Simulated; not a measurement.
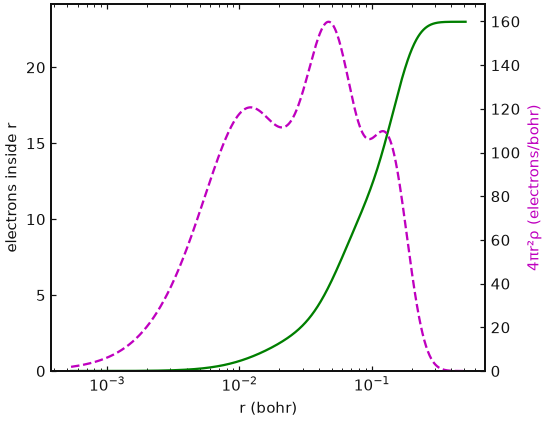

Pu⁷¹⁺ (Z = 94, 23 electrons) in the configuration [Ne] 3s1 3p6 3d6 (high spin). Level of theory: non-relativistic Kohn-Sham, PBEsol, spin-polarised, spherical densities, point nucleus. Computed with the in-house radial solver.

```
Z 94
configuration [Ne] 3s1 3p6 3d6
relativity non-relativistic
functional pbe_sol,pbe_sol
spin polarised
nucleus point
```

The plot shows the number of electrons inside radius r (solid) and the radial density 4πr²ρ (dashed).

### Read the plot.

The count levels off at 23 electrons. Half of them lie within 0.0931 bohr, 90 % within 0.191 bohr and 99 % within 0.273 bohr. The radial density has minima at 0.0208 and 0.0953 bohr, where the count stands at 1.9 and 11.7; these part the shells that the density resolves.

Time and hardware: the run behind this took 0.1 s of wall time on one thread (processor not recorded).
